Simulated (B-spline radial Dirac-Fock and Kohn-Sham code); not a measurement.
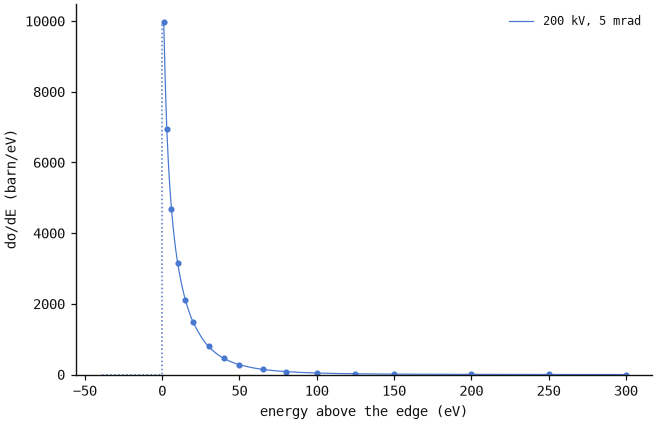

**Figure.** Energy-differential cross section of an inner-shell edge in electron energy loss, for the beam voltage and collection angle in the key. System: atomic Md, P2 (6p1/2) edge at 42.0 eV (a computed orbital energy). Level of theory: the first Born approximation on oscillator strengths in a Dirac–Hartree–Slater potential with a Latter tail, continuum alone (no white lines or fine structure); calculated with a radial B-spline solver.

What can be read from it?

The spectrum shows a saw-tooth edge that is largest at threshold: 10000 b/eV just above threshold, 10000 b/eV at most and 0.96 b/eV 300 eV higher, for 200 kV, 5 mrad. Integrated over the first 100 eV that is 108000 b.
